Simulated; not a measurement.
**AlAs: single-point calculation**

- system: AlAs (slab, 4 atoms in the cell)
- method: DFT PBE+D3(BJ), scalar-relativistic, plane waves, PAW, PAW set soft_1, no spin polarisation

Figures and captions count atoms from 1; the log counts them from 0 in places.

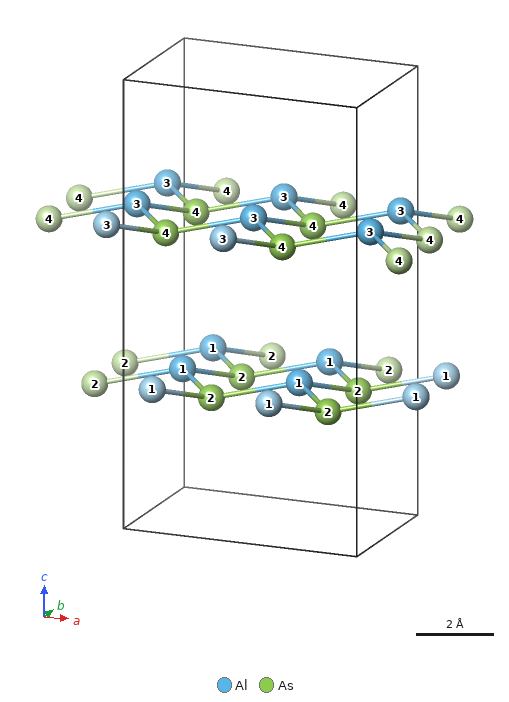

Fig. 1: The input geometry (ball-and-stick view of the 2 × 2 repeat of the cell, with the vacuum cut short, seen slightly off an axis; neighbours outside the cell are drawn fainter; atoms are numbered from 1 in the order of the input).

Input file
```yaml
crystal:
  lattice:
    - [4.0381638297, 0.0, 0.0]
    - [-2.0190819148, 3.4971524611, 0.0]
    - [0.0, 0.0, 18.4172773816]
  atoms:
    - { symbol: Al, position: [0.3333333333, 0.6666666667, 0.2692384215] }
    - { symbol: As, position: [0.6666666667, 0.3333333333, 0.244335789] }
    - { symbol: Al, position: [0.0, 1.4444444444, 0.5042698326] }
    - { symbol: As, position: [0.3333333333, 1.1111111111, 0.4793672] }
basis:
  ecutwfc: 420
kpoints:
  mp_grid: { grid: [9, 9, 1] }
hamiltonian:
  xc: pbe
  pseudopotentials: { kind: paw, paw: { folder: soft_1 } }
  dispersion: d3bj
scf:
  occupations: { method: gaussian, width: 0.05 }
output:
  forces: true
  eigenvalues: true
efield:
  axis: 3
  dipole_correction: true
  ramp_width: 0.04
```

Run as:
```bash
dft run input.yaml --threads 1 --pin off --max-ram 3072MiB --backend cpu --events-out ev --progress --plain --runs-dir out
```

The program's output
```
Engine: dft, x86_64-unknown-linux-gnu
Pseudopotentials: kind: paw
Pseudopotential: Al, paw, valence charge 3, recommended cutoff 420 eV (normal), [file]
Pseudopotential: As, paw, valence charge 15, recommended cutoff 420 eV (normal), [file]
Functional definition: PBE
  parameter kappa = 0.804
  parameter beta = 0.06672455060314922
  exchange = pbe_x(kappa = kappa, mu = beta*pi^2/3)
  correlation = pbe_c(beta = beta)
Crystal: 4 atoms, lattice volume = 260.090 Å³
Basis set: ecut = 420 eV, 5125 PW (Γ), exchange–correlation on 54×54×250 points (8 copies of the dense FFT grid, shifted against one another)
Bands: 22, of which v1, the nominal top of the filled ones, is band 18 counted from 1 (17 counted from 0)
Symmetry: 1 space group operations
Space group: P1 (ITA 1), of the structure as read, at distance tolerance 6.4e-5 Å
k-points: 41 of 81 (time reversal used)
Non-local potential: Al, projectors of the file, l = 0: 2, l = 1: 2, l = 2: 1
Non-local potential: As, projectors of the file, l = 0: 2, l = 1: 2, l = 2: 3, l = 3: 1
PAW form: soft (Blöchl's): semilocal exchange-correlation on the pseudo side does not see the compensation charge
PAW one-centre angular grid: Al, 110 points (default); XC on 64 Gauss nodes
PAW one-centre angular grid: As, 590 points (default); XC on 64 Gauss nodes
Initial density: superposition of atomic densities (neutral atoms: chi_scale 0, normalization atom)
Initial wavefunctions: pseudopotential atomic-orbital guess
Functional: x = pbe(κ = 0.804, μ = 0.2195149727645171), c = pbe(β = 0.06672455060314922)
SCF iter   1: F=—  HF=-10788.836639 eV  |F-HF|=—  |Δ(HF+E_count)|=         —  Δρ=2.54e-2  dr2=3.28e0  ethr=3.10e-3  p=-0.000 e·Å  D=-9.70e-8 V/Å  ΔV_dip=0.00 eV  dr2_dipole=2.26e-1  V_vac-E_F(+/−)=5.88/5.88 eV  ⟨swp⟩=7.3  Hψ=4834  notcnv=0
efield: sawtooth ramp at fractional position 0.8543 (placed from the atoms, in the widest stretch of the axis that holds none; the zero of the levels goes with the place), width 0.0400; the density the first Hamiltonian is built on has a dipole p = -0.000 e·Å; the dipole correction subtracts the counter field D = -9.70e-8 V/Å, which shifts the + side's vacuum level by +0.00 eV against the − side's; the planar-averaged density in the ramp window peaks in size at 8.3e-8 e/Å³
preconditioner: auto → Resta (q_TF=auto, 1.962 Å⁻¹)  ε∞=2.3  [insulator: Δε(μ)=1.673 eV  Ē_g=7.951 eV  σ=0.050 eV  W_gap=1.00  n_scr=40 (ndim 8)  ℏωp=9.2 eV  f_vac=0.510  D(μ)=0.00/eV (n_scr^D=0)  ε∞_Penn≈2.3  vacuum switching on, ρ_ref=4.6e-3 e/Å³]
SCF iter   2: F=—  HF=-10788.059208 eV  |F-HF|=—  |Δ(HF+E_count)|=   7.77e-1  Δρ=1.16e-2  dr2=4.76e-1  ethr=3.10e-3  p=0.183 e·Å  D=1.27e-1 V/Å  ΔV_dip=-2.35 eV  dr2_dipole=4.24e-2  V_vac-E_F(+/−)=3.80/6.15 eV  ⟨swp⟩=3.1  Hψ=1851  notcnv=0
SCF iter   3: F=—  HF=-10787.955868 eV  |F-HF|=—  |Δ(HF+E_count)|=   1.03e-1  Δρ=5.58e-3  dr2=1.21e-1  ethr=1.32e-3  p=0.092 e·Å  D=6.38e-2 V/Å  ΔV_dip=-1.17 eV  dr2_dipole=1.21e-2  V_vac-E_F(+/−)=4.09/5.27 eV  ⟨swp⟩=3.1  Hψ=1712  notcnv=0
SCF iter   4: F=—  HF=-10787.937805 eV  |F-HF|=—  |Δ(HF+E_count)|=   1.81e-2  Δρ=1.00e-3  dr2=4.57e-3  ethr=3.37e-4  p=0.131 e·Å  D=9.10e-2 V/Å  ΔV_dip=-1.68 eV  dr2_dipole=9.67e-4  V_vac-E_F(+/−)=3.55/5.23 eV  ⟨swp⟩=3.5  Hψ=1469  notcnv=0
SCF iter   5: F=—  HF=-10787.939089 eV  |F-HF|=—  |Δ(HF+E_count)|=   1.28e-3  Δρ=3.86e-4  dr2=8.17e-4  ethr=1.27e-5  p=0.120 e·Å  D=8.34e-2 V/Å  ΔV_dip=-1.54 eV  dr2_dipole=4.51e-5  V_vac-E_F(+/−)=3.56/5.09 eV  ⟨swp⟩=2.0  Hψ=1966  notcnv=0
SCF iter   6: F=—  HF=-10787.939131 eV  |F-HF|=—  |Δ(HF+E_count)|=   4.25e-5  Δρ=1.63e-4  dr2=1.01e-4  ethr=2.27e-6  p=0.122 e·Å  D=8.47e-2 V/Å  ΔV_dip=-1.56 eV  dr2_dipole=1.98e-6  V_vac-E_F(+/−)=3.55/5.11 eV  ⟨swp⟩=2.0  Hψ=1640  notcnv=0
SCF iter   7: F=—  HF=-10787.939243 eV  |F-HF|=—  |Δ(HF+E_count)|=   1.12e-4  Δρ=5.18e-5  dr2=3.58e-5  ethr=2.80e-7  p=0.123 e·Å  D=8.54e-2 V/Å  ΔV_dip=-1.57 eV  dr2_dipole=8.89e-7  V_vac-E_F(+/−)=3.53/5.10 eV  ⟨swp⟩=2.2  Hψ=1268  notcnv=0
SCF iter   8: F=—  HF=-10787.939156 eV  |F-HF|=—  |Δ(HF+E_count)|=   8.69e-5  Δρ=1.70e-5  dr2=1.04e-6  ethr=9.94e-8  p=0.122 e·Å  D=8.52e-2 V/Å  ΔV_dip=-1.57 eV  dr2_dipole=9.42e-8  V_vac-E_F(+/−)=3.53/5.10 eV  ⟨swp⟩=2.0  Hψ=1435  notcnv=0
SCF iter   9: F=-10787.939157 eV  HF=-10787.939157 eV  |F-HF|=3.63e-8  |Δ(HF+E_count)|=   9.12e-7  Δρ=3.65e-6  dr2=7.23e-8  ethr=2.78e-10  p=0.122 e·Å  D=8.51e-2 V/Å  ΔV_dip=-1.57 eV  dr2_dipole=1.82e-8  V_vac-E_F(+/−)=3.53/5.09 eV  ⟨swp⟩=6.0  Hψ=4986  notcnv=0
SCF 1 converged in 9 iterations: F = -10787.939157 eV  dr2 = 7.23e-8
  greatest PAW one-centre occupation: 0.999 electrons in one spin orbital (limit 2), on the As atom at site 3 (counted from 0), in its partial waves of l = 2
SCF converged after 9 iterations
Free energy (F): -10787.939157 eV
Harris-Foulkes:  -10787.939157 eV  (|F-HF|=3.63e-8)
Internal energy: -10787.939157 eV  (E = F + TS)
E sigma→0 (E₀):  -10787.939157 eV
Fermi energy:    -0.390131 eV
Dipole field:    D = 0.085289 V/Å  (p = 0.122590 e·Å, saw-weighted, corrected)
Work function:   Φ+ = 3.5254 eV   Φ− = 5.0962 eV
Levels:          The Fermi level and band energies are counted from a zero that moves with the ramp; work functions are not
--- Per-component energies (eV) ---
  E_band       = -797.825745
  E_kinetic    = 236.987444
  E_local      = -13973.185108  (includes V_loc(G=0)·N_el)
  E_nonlocal   = -766.029326
  E_hartree    = 7068.824179
  E_xc         = -213.550623
  E_vxc        = -202.116118  (∫ρ·V_xc dr)
  E_paw        = -4965.750520  (= ΣΔE_a)
  E_vpaw       = -231.607170  (= ΣTr[D̂ρ^β])
  E_aug_tail   = -0.000016  (compensation charges beyond the density's cutoff)
  E_efield     = 0.005228  (sawtooth field / dipole correction)
  E_vefield    = 0.479859  (∫n·V_field dr)
  E_ewald      = 1825.459241
  E_disp       = -0.699654  (pairwise vdW)
  E_smearing   = -0.000000  (= −TS)
  E_closure    = -0.000000  (closes the sum)
  Σ components = -10787.939157   (vs F -10787.939157, Δ=0.00e0)
--- Forces (eV/Å), atoms counted from 1 ---
  atom   1  Al    -0.02317453    -0.00389392     0.08685589
  atom   2  As     0.05835398     0.04734853     0.00969756
  atom   3  Al    -0.00058043     0.01180368    -0.02686492
  atom   4  As    -0.03459818    -0.05525778    -0.06972939
  max |Σ_I F_I| component: 4.09e-5 eV/Å
--- Band table (eV; the first three rows and the last of 41) ---
  k-point 0: bands = ["-35.9020", "-35.9019", "-35.8685", "-35.8682", "-35.8679", "-35.1249", "-35.1241", "-35.0876", "-35.0873", "-35.0852", "-12.5766", "-11.7929", "-3.9829", "-2.7794", "-2.2293", "-2.2214", "-1.4502", "-1.4486", "0.1032", "0.9983", "2.0834", "3.0815"]
  k-point 1: bands = ["-35.9020", "-35.9018", "-35.8685", "-35.8681", "-35.8679", "-35.1247", "-35.1241", "-35.0876", "-35.0872", "-35.0851", "-12.4777", "-11.6943", "-3.9132", "-3.2190", "-2.6545", "-2.3967", "-2.2241", "-1.6206", "0.7416", "1.7014", "2.2545", "2.9942"]
  k-point 2: bands = ["-35.9021", "-35.9014", "-35.8686", "-35.8680", "-35.8678", "-35.1245", "-35.1239", "-35.0877", "-35.0872", "-35.0849", "-12.2002", "-11.4176", "-4.7240", "-3.9907", "-3.3104", "-2.7619", "-2.1705", "-1.9859", "1.0920", "1.9156", "2.0812", "3.0213"]
  k-point 40: bands = ["-35.9020", "-35.9009", "-35.8686", "-35.8683", "-35.8674", "-35.1250", "-35.1230", "-35.0877", "-35.0873", "-35.0847", "-11.5931", "-10.8117", "-6.3749", "-5.6071", "-3.6886", "-2.9053", "-2.4547", "-1.3969", "0.8386", "1.3428", "2.0027", "2.4593"]
```

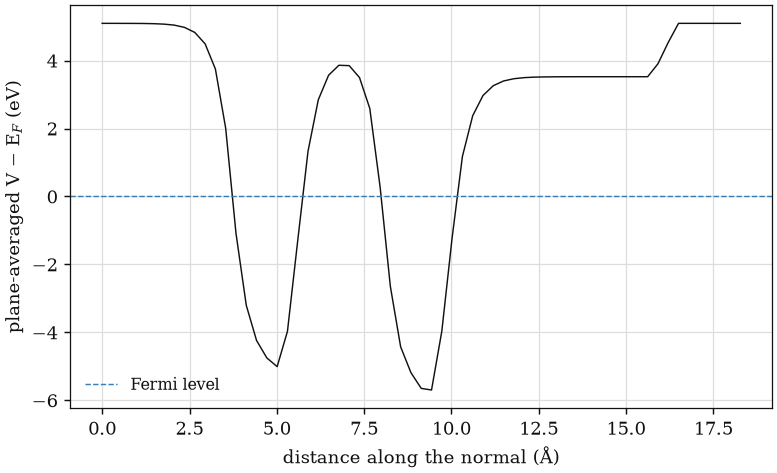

Fig. 2: Plane average of the electrostatic potential energy of an electron across the cell, from the Fermi level. The vacuum level lies 3.53 eV above the Fermi level on the upper side and 5.10 eV on the lower.

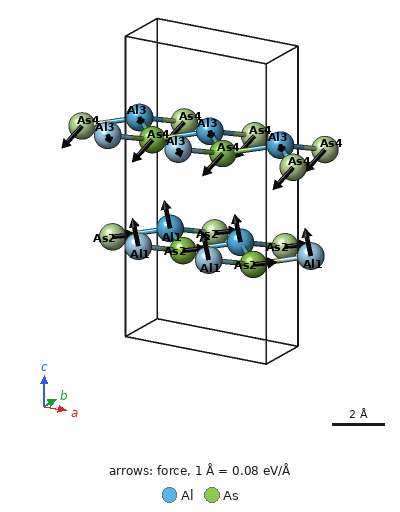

Fig. 3: Forces on the atoms as black arrows (ball-and-stick view of the 2 × 1 repeat of the cell, with the vacuum cut short, seen slightly off an axis; neighbours outside the cell are drawn fainter; atoms are numbered from 1 in the order of the input). The largest act on As4 (0.10 eV/Å); Al1 (0.09 eV/Å); As2 (0.08 eV/Å); Al3 (0.03 eV/Å). The geometry is not a stationary point of this energy.

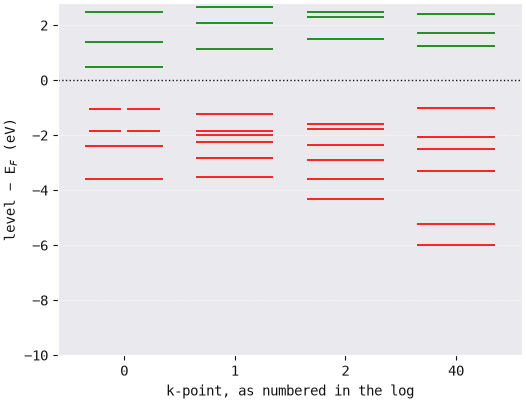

Fig. 4: Kohn–Sham levels near the Fermi level (dotted) at the few k-points that the log prints; levels within 0.02 eV of each other stand side by side. Among these points the highest filled and lowest empty levels are 1.50 eV apart; the gap on the full mesh, 0.99 eV, has an edge at a point that isn't printed.

Key numbers

- outcome: converged
- electrons treated: 36
- free energy: −10787.9392 eV
- work function, top face: 3.53 eV
- work function, bottom face: 5.10 eV
- Fermi energy: −0.390 eV
- gap on the k-point mesh: 0.99 eV
- work function (upper face): 3.53 eV
- largest force (length of the vector): 0.095 eV/Å
- hardware: 1 thread of Intel Xeon (Sapphire Rapids), 32 GiB of memory available, shared host
- wall time: 25 s
- peak memory: 0.56 GiB
